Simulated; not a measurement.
# Atoms in Ga₂AsP

Ga₂AsP, tetragonal, space group P4̄m2 (No. 115), with a = 3.887 Å and c = 27.469 Å. This is the relaxed structure, by LDA.

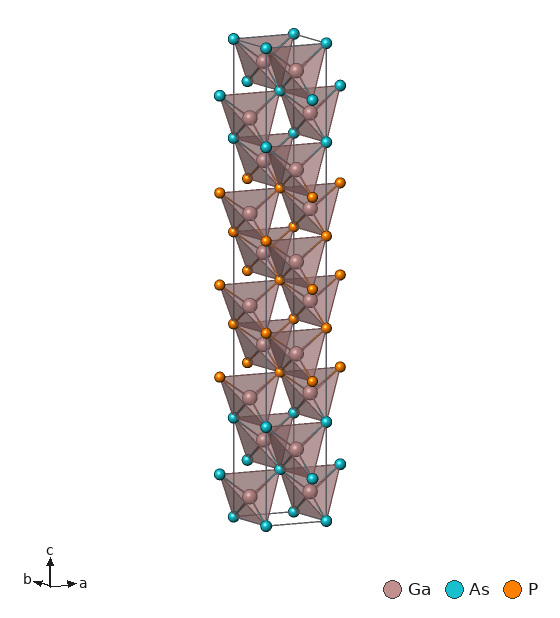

The Ga atoms sit inside the shaded polyhedra. Thin lines mark the conventional cell. Atoms beyond the cell are drawn where they complete the neighbours of those inside.

Of the 10 Ga atoms in the cell, 2 have two As and two P neighbours, 2.35–2.41 Å away, at the corners of a tetrahedron. 4 have four As neighbours, 2.41 Å away, at the corners of a tetrahedron. The other 4 have four P neighbours, 2.35 Å away, at the corners of a tetrahedron. Each As is bound to four Ga. Each P is bound to four Ga. Taken together, the bonds run through the whole crystal in three dimensions.

The conventional cell holds 5 formula units in 415.1 Å³, which makes a density of 4.91 g/cm³. The structure was constructed for the calculation and doesn't come from an experiment.

Run time: 1.8 min on 8 threads of Arm Neoverse V1, shared host (cell relaxation, LDA, Ga2AsP, 20 atoms, k-mesh 8×8×1, cutoff 420 eV).
